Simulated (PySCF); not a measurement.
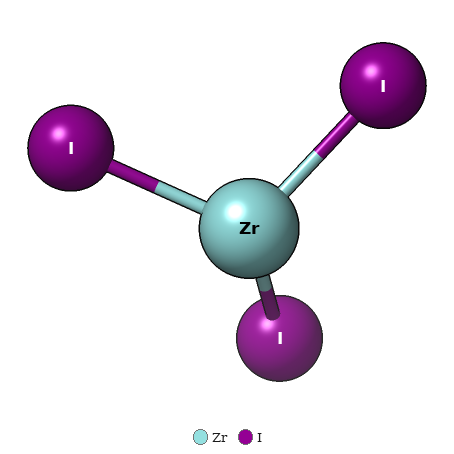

The species has charge +1 and is a spin singlet. The computed structure is the end point of a PBE0/def2-SVP with core potentials optimisation. Properties computed with RKS-based PBE0, Zr def2-SVP with ECP28, I def2-SVP with ECP28; scalar-relativistic core potentials; density fitting (PySCF 2.14.0).

Computed properties:

The species is ZrI3(+).
- HOMO energy (Kohn–Sham orbital): −12.14 eV
- LUMO energy (Kohn–Sham orbital): −8.31 eV
- HOMO–LUMO gap: 3.83 eV
- mean static polarisability: 127.5 bohr³
- ideal-gas entropy at 298 K (rigid rotor, harmonic): 393.7 J/(mol K)
- harmonic zero-point energy: 5.9 kJ/mol

The search tried a few shapes and spins; others may lie lower.

Timing: the PySCF run behind this (4 atoms in its input) took 2.1 min of wall time on 2 threads of Arm Neoverse N1. The host was shared with other jobs, which can slow a run.
